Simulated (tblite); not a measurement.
**Run report: CH$_{8}$B$_{5}$Cl, saddle-point search**

CH$_{8}$B$_{5}$Cl (nido-2-CB5H9 (Cl for H, site c on C)), computed with GFN2-xTB saddle search (eigenvector following) and harmonic vibrations, gas phase (tblite 0.8.0).

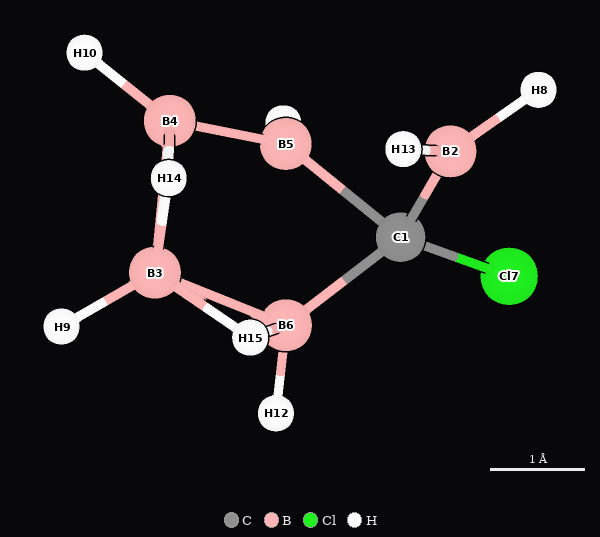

*The structure as given in the input (ball-and-stick view, seen at a tilt; atoms are numbered from 1 in the order of the input).*

### Input
```
{"job": {"xc": "GFN2-xTB", "basis": "xTB", "kind": "saddle"}, "charge": 0, "multiplicity": 1}
C     -0.788102    -1.025270     0.246356
B     -1.874892    -0.013619     0.622517
B      0.984640     0.757547    -1.117327
B      0.982404     1.158702     0.551230
B      0.416279    -0.240654     1.052100
B      0.278682    -0.845963    -0.876068
Cl    -1.096912    -2.725173     0.749403
H     -2.638937    -0.256098     1.475817
H      1.796429     1.063969    -1.908587
H      1.730182     1.943331     1.001441
H      1.007215    -0.940757     1.785159
H      0.785382    -1.768112    -1.386195
H     -1.977834     0.994893     0.034811
H      0.407061     1.739459    -0.569810
H     -0.011596     0.157745    -1.660846
```

The first line tells a small driver script what to run in tblite; the rest is the geometry in Å.

Run as:
```bash
OMP_NUM_THREADS=1 python <driver script> task.json out
```

### What the program printed
```
step      E/eV     max force
  0    -458.35290   0.0463
  1    -458.34940   0.0468
  2    -458.34880   0.0778
  3    -458.34906   0.0117
  4    -458.34918   0.0101
  5    -458.34919   0.0037
  6    -458.34919   0.0000
lowest wavenumbers (cm-1): -166.1 78.6 182.5 214.9 285.5 312.9
```

### Trajectory as extended XYZ (Å, eV, eV/Å), 7 frames, from step=0 to step=6
```
15
Properties=species:S:1:pos:R:3:forces:R:3 step=0 energy=-458.35290
C    -0.7881   -1.0253    0.2464    0.0120   0.0160   0.0190
B    -1.8749   -0.0136    0.6225    0.0000  -0.0030  -0.0050
B     0.9846    0.7575   -1.1173   -0.0150   0.0030  -0.0110
B     0.9824    1.1587    0.5512   -0.0020  -0.0210  -0.0050
B     0.4163   -0.2407    1.0521    0.0130  -0.0130   0.0190
B     0.2787   -0.8460   -0.8761    0.0070   0.0200   0.0110
Cl   -1.0969   -2.7252    0.7494   -0.0110   0.0100   0.0180
H    -2.6389   -0.2561    1.4758   -0.0290  -0.0020  -0.0360
H     1.7964    1.0640   -1.9086   -0.0210   0.0170  -0.0180
H     1.7302    1.9433    1.0014    0.0180  -0.0360  -0.0020
H     1.0072   -0.9408    1.7852    0.0340  -0.0030   0.0180
H     0.7854   -1.7681   -1.3862    0.0190   0.0150   0.0050
H    -1.9778    0.9949    0.0348   -0.0020   0.0120  -0.0150
H     0.4071    1.7395   -0.5698   -0.0150  -0.0150   0.0170
H    -0.0116    0.1577   -1.6608   -0.0070  -0.0010  -0.0150
15
Properties=species:S:1:pos:R:3:forces:R:3 step=1 energy=-458.34940
C    -0.7929   -1.0327    0.2410   -0.0090   0.0100   0.0130
B    -1.8592    0.0017    0.6183    0.0010  -0.0040  -0.0040
B     0.9766    0.7418   -1.0935   -0.0050  -0.0020  -0.0010
B     0.9533    1.1820    0.5757   -0.0080  -0.0450   0.0080
B     0.4489   -0.2555    1.0184    0.0430   0.0170  -0.0070
B     0.2680   -0.8691   -0.8805    0.0110   0.0110   0.0100
Cl   -1.1185   -2.7182    0.7743    0.0010   0.0130   0.0050
H    -2.6232   -0.2150    1.4786   -0.0080  -0.0020  -0.0210
H     1.8058    1.0509   -1.8665   -0.0150   0.0060  -0.0030
H     1.6717    1.9888    1.0331    0.0000  -0.0280  -0.0080
H     1.0742   -0.9655    1.7152   -0.0080   0.0190  -0.0010
H     0.7734   -1.7862   -1.4002    0.0060   0.0080   0.0040
H    -1.9597    0.9974    0.0070   -0.0020  -0.0010   0.0010
H     0.3891    1.7286   -0.5626   -0.0030  -0.0020   0.0100
H    -0.0076    0.1510   -1.6583   -0.0040   0.0000  -0.0070
15
Properties=species:S:1:pos:R:3:forces:R:3 step=2 energy=-458.34880
C    -0.7999   -1.0385    0.2322   -0.0240   0.0050   0.0150
B    -1.8480    0.0111    0.6189    0.0090  -0.0050  -0.0020
B     0.9738    0.7268   -1.0749    0.0010  -0.0060   0.0100
B     0.9289    1.2023    0.5933   -0.0200  -0.0550   0.0090
B     0.4725   -0.2623    0.9847    0.0510   0.0420  -0.0410
B     0.2582   -0.8870   -0.8855    0.0160   0.0080   0.0080
Cl   -1.1300   -2.7126    0.7912    0.0040   0.0120  -0.0020
H    -2.6072   -0.1907    1.4869    0.0050   0.0010  -0.0060
H     1.8209    1.0321   -1.8309   -0.0110  -0.0040   0.0120
H     1.6243    2.0236    1.0587   -0.0160  -0.0180  -0.0070
H     1.1151   -0.9756    1.6618   -0.0140   0.0160  -0.0020
H     0.7614   -1.8004   -1.4133   -0.0010   0.0030   0.0010
H    -1.9510    0.9991   -0.0050   -0.0010  -0.0020   0.0040
H     0.3842    1.7237   -0.5612    0.0040   0.0050   0.0060
H    -0.0034    0.1484   -1.6570   -0.0010   0.0000  -0.0040
15
Properties=species:S:1:pos:R:3:forces:R:3 step=3 energy=-458.34906
C    -0.7980   -1.0338    0.2394    0.0110  -0.0010  -0.0040
B    -1.8551    0.0093    0.6141   -0.0060   0.0000   0.0010
B     0.9710    0.7290   -1.0779    0.0000  -0.0040  -0.0010
B     0.9356    1.1967    0.5909   -0.0030  -0.0040   0.0080
B     0.4781   -0.2635    0.9871    0.0050  -0.0020  -0.0070
B     0.2619   -0.8819   -0.8802   -0.0040  -0.0050   0.0050
Cl   -1.1268   -2.7090    0.7962    0.0010   0.0020   0.0000
H    -2.6245   -0.1984    1.4710   -0.0060  -0.0010   0.0040
H     1.8123    1.0384   -1.8374    0.0030   0.0010  -0.0030
H     1.6373    2.0131    1.0530    0.0050   0.0040   0.0020
H     1.1193   -0.9765    1.6650   -0.0040   0.0030  -0.0010
H     0.7631   -1.7971   -1.4067    0.0000   0.0000   0.0000
H    -1.9510    1.0016   -0.0033    0.0000   0.0030  -0.0020
H     0.3844    1.7233   -0.5552   -0.0020   0.0020  -0.0010
H    -0.0075    0.1488   -1.6561   -0.0010   0.0020  -0.0020
15
Properties=species:S:1:pos:R:3:forces:R:3 step=4 energy=-458.34918
C    -0.7989   -1.0310    0.2424    0.0040  -0.0020   0.0030
B    -1.8622    0.0072    0.6124   -0.0030   0.0010   0.0000
B     0.9723    0.7265   -1.0752   -0.0020  -0.0010   0.0010
B     0.9373    1.2010    0.5944   -0.0020  -0.0080   0.0020
B     0.4863   -0.2631    0.9810    0.0070   0.0020  -0.0070
B     0.2590   -0.8825   -0.8791    0.0020  -0.0010   0.0010
Cl   -1.1236   -2.7057    0.8041    0.0000   0.0010  -0.0010
H    -2.6379   -0.2049    1.4626   -0.0010   0.0000   0.0030
H     1.8160    1.0324   -1.8338    0.0000  -0.0010   0.0020
H     1.6385    2.0182    1.0558   -0.0010   0.0010   0.0010
H     1.1308   -0.9781    1.6537   -0.0050   0.0040  -0.0030
H     0.7560   -1.7986   -1.4079   -0.0010   0.0010   0.0000
H    -1.9543    1.0022   -0.0015    0.0010   0.0020  -0.0010
H     0.3893    1.7248   -0.5550    0.0000   0.0000   0.0010
H    -0.0086    0.1514   -1.6537    0.0000   0.0000  -0.0010
15
Properties=species:S:1:pos:R:3:forces:R:3 step=5 energy=-458.34919
C    -0.7979   -1.0285    0.2460   -0.0020   0.0020   0.0020
B    -1.8671    0.0057    0.6104    0.0010   0.0000   0.0010
B     0.9719    0.7271   -1.0760    0.0000   0.0010  -0.0010
B     0.9412    1.2000    0.5943    0.0020   0.0030   0.0000
B     0.4895   -0.2633    0.9814   -0.0030  -0.0010   0.0020
B     0.2595   -0.8807   -0.8772    0.0000   0.0000  -0.0010
Cl   -1.1213   -2.7039    0.8073    0.0000   0.0000   0.0000
H    -2.6478   -0.2096    1.4555    0.0020   0.0000  -0.0030
H     1.8140    1.0337   -1.8360    0.0000   0.0000   0.0000
H     1.6445    2.0164    1.0541   -0.0010  -0.0010  -0.0010
H     1.1339   -0.9791    1.6531    0.0010  -0.0010  -0.0010
H     0.7546   -1.7979   -1.4061    0.0000   0.0000   0.0000
H    -1.9554    1.0030   -0.0005    0.0000  -0.0010   0.0010
H     0.3904    1.7249   -0.5530    0.0000   0.0000   0.0000
H    -0.0100    0.1522   -1.6532    0.0000   0.0000   0.0000
15
Properties=species:S:1:pos:R:3:forces:R:3 step=6 energy=-458.34919
C    -0.7980   -1.0283    0.2465    0.0000   0.0000   0.0000
B    -1.8676    0.0056    0.6102    0.0000   0.0000   0.0000
B     0.9719    0.7269   -1.0757    0.0000   0.0000   0.0000
B     0.9413    1.2004    0.5947    0.0000   0.0000   0.0000
B     0.4902   -0.2633    0.9810    0.0000   0.0000   0.0000
B     0.2591   -0.8808   -0.8771    0.0000   0.0000   0.0000
Cl   -1.1212   -2.7036    0.8082    0.0000   0.0000   0.0000
H    -2.6490   -0.2101    1.4543    0.0000   0.0000   0.0000
H     1.8145    1.0331   -1.8354    0.0000   0.0000   0.0000
H     1.6444    2.0170    1.0544    0.0000   0.0000   0.0000
H     1.1355   -0.9794    1.6515    0.0000   0.0000   0.0000
H     0.7538   -1.7980   -1.4062    0.0000   0.0000   0.0000
H    -1.9555    1.0031   -0.0004    0.0000   0.0000   0.0000
H     0.3907    1.7250   -0.5530    0.0000   0.0000   0.0000
H    -0.0101    0.1524   -1.6529    0.0000   0.0000   0.0000
```

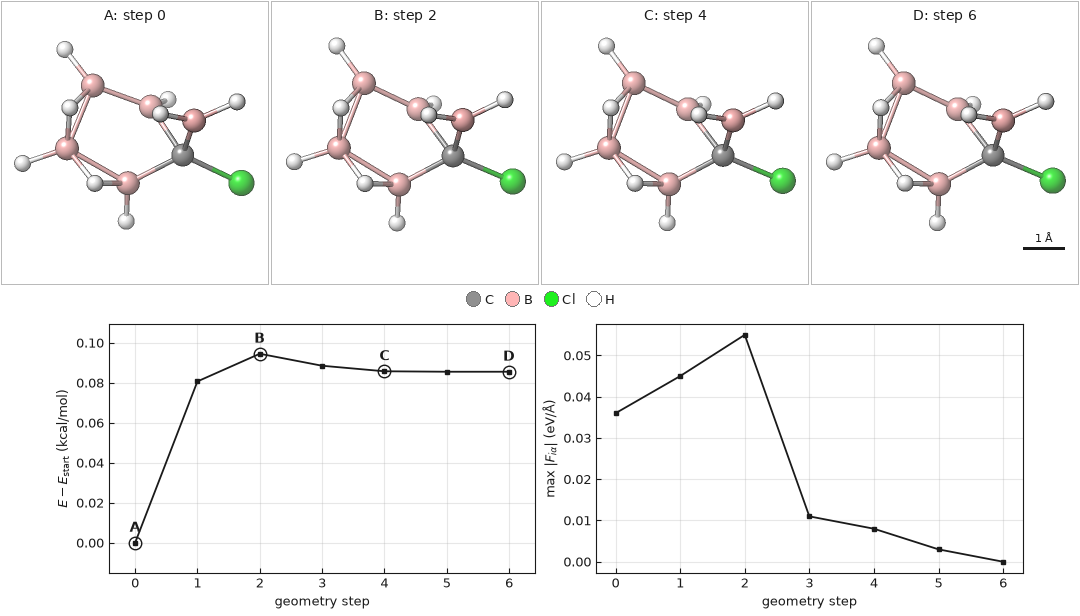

*Frames of the saddle-point search (ball-and-stick view, seen at a tilt) above the curves, on which the letters mark them (steps are counted from 0).*

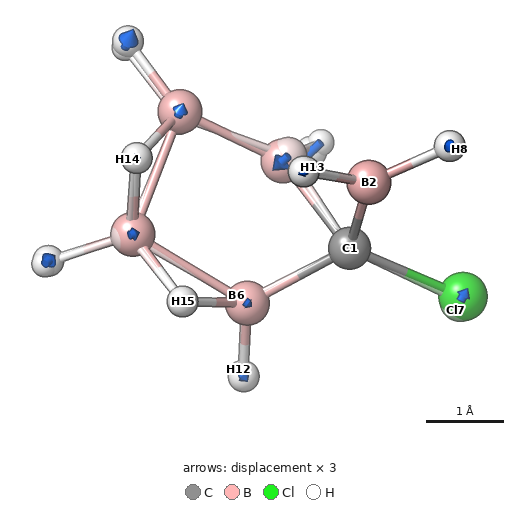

*Start (faint) and end (solid) with the displacements as blue arrows, magnified 3 times (ball-and-stick view, seen at a tilt). The two geometries are laid on each other by the best rigid fit.*

After 6 geometry steps the energy has risen by 0.09 kcal/mol. The largest force component goes from 0.036 to under 0.0001 eV/Å. H11 moves most after the best rigid fit: 0.19 Å. Largest moves by element: H 0.19 Å, B 0.11 Å, Cl 0.07 Å, C 0.01 Å. Among the contacts that change: C1–B5 1.648 → 1.669 Å, B3–B4 1.716 → 1.736 Å, B6–H15 1.307 → 1.320 Å, B4–B5 1.591 → 1.580 Å. Among the angles that change: B3–B4–B5 95.8° → 89.3°, B4–B3–B6 94.5° → 97.6°, B5–C1–B6 78.3° → 75.5°. (Atoms are counted from 1 in the order of the input.)

### Key numbers

```csv
quantity,value
outcome,converged
total energy,−458.3492 eV
point group,C1
hardware,"1 CPU thread, shared host"
wall time,2.5 s
peak memory,0.18 GiB
```

Hardware: one thread of Arm Neoverse V1. The machine was shared with other jobs.
